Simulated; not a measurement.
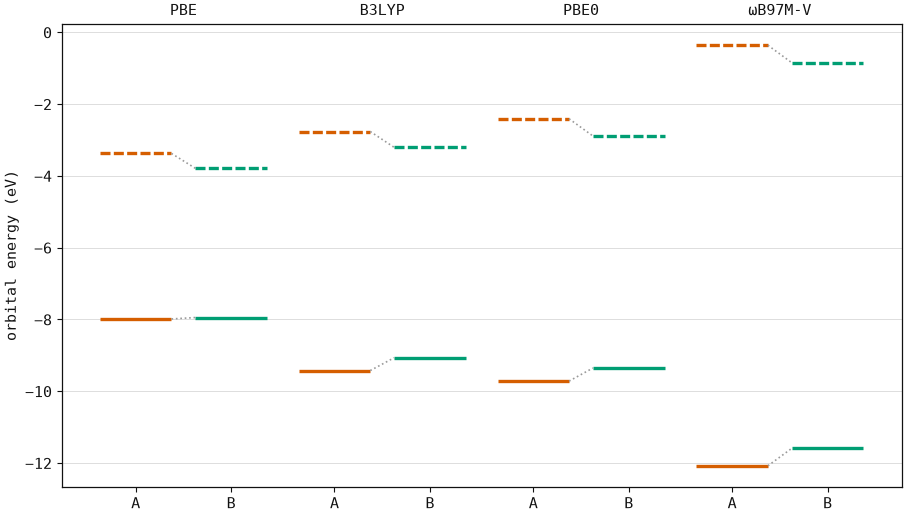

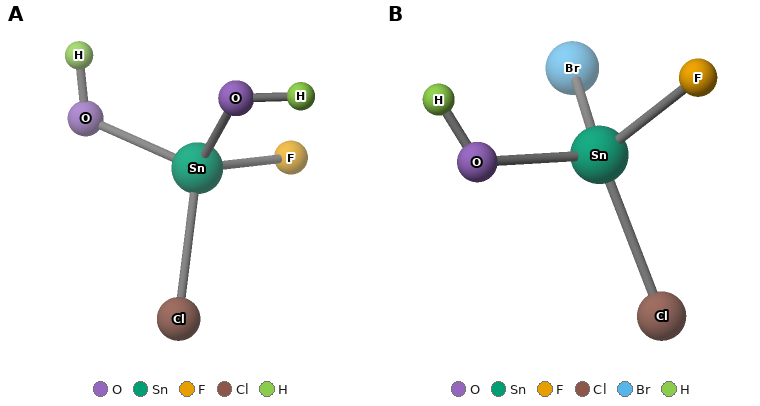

One change: A, SnH₂O₂ClF (SMILES [OH][Sn]([OH])([F])[Cl]), becomes B, SnHOBrClF (SMILES [OH][Sn@@]([F])([Cl])[Br]). OH on Sn is replaced by Br. HOMO (solid) and LUMO (dashed) computed in def2-TZVPP at PBE0-D4/def2-TZVP geometries, both minima by their frequencies, gas phase.

What does the change do to HOMO and LUMO?

Answer. PBE: the HOMO rises by 0.04 eV, the LUMO falls by 0.41 eV, and the separation goes from 4.61 to 4.16 eV. B3LYP: the HOMO rises by 0.36 eV, the LUMO falls by 0.44 eV, and the separation goes from 6.66 to 5.86 eV. PBE0: the HOMO rises by 0.36 eV, the LUMO falls by 0.48 eV, and the separation goes from 7.31 to 6.46 eV. ωB97M-V: the HOMO rises by 0.49 eV, the LUMO falls by 0.49 eV, and the separation goes from 11.72 to 10.74 eV.

Do the functionals agree on the effect?

Answer. They agree on the direction for both levels; the HOMO shift lies between 0.04 and 0.49 eV and the LUMO shift between −0.49 and −0.41 eV, while the separations themselves differ by up to 7.1 eV between functionals.

Known limits of this run: core potentials past krypton; spin-orbit coupling is left out, and with Sn it can shift these values.
